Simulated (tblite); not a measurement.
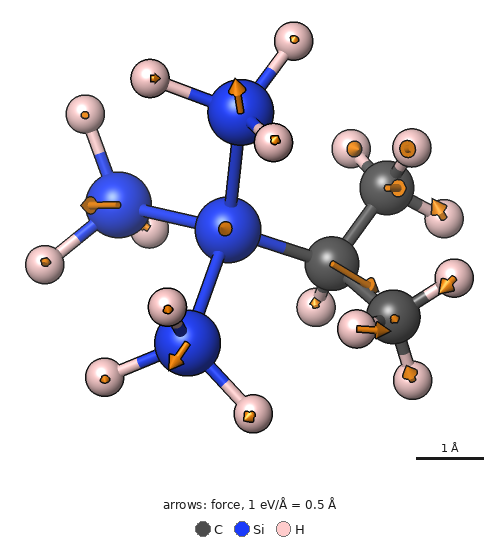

Starting geometry of C$_{3}$H$_{16}$Si$_{4}$ with the computed forces as orange arrows. The picture is a ball-and-stick view, seen at a tilt.

Level of theory: GFN2-xTB geometry optimisation, gas phase (tblite). 

Q: Is this structure relaxed? If not, where do the atoms go?

A: It isn't relaxed: the largest force vector, on a C atom, is 2.05 eV/Å. The final displacements have little in common with the starting forces (cosine between the two patterns 0.21). After 189 geometry steps the energy has fallen by 97.4 kJ/mol. The atom that moves furthest after the best rigid fit is an H atom (1.30 Å). Largest moves by element: H 1.30 Å, C 0.49 Å, Si 0.36 Å. Some distances before and after: Si–Si 2.216 → 2.343 Å, Si–Si 2.246 → 2.344 Å, C–Si 1.844 → 1.941 Å, C–H 1.118 → 1.090 Å. Among the angles between lasting bonds that change: H–Si–H 114.1° → 105.7°, C–Si–Si 113.8° → 106.5°, H–Si–H 112.7° → 105.5°. Among other motions, groups turn about C–C by about 50°, Si–Si by about 40°, Si–Si by about 35°. Cost: 3.8 s on 1 thread of Arm Neoverse N1, on a shared host.
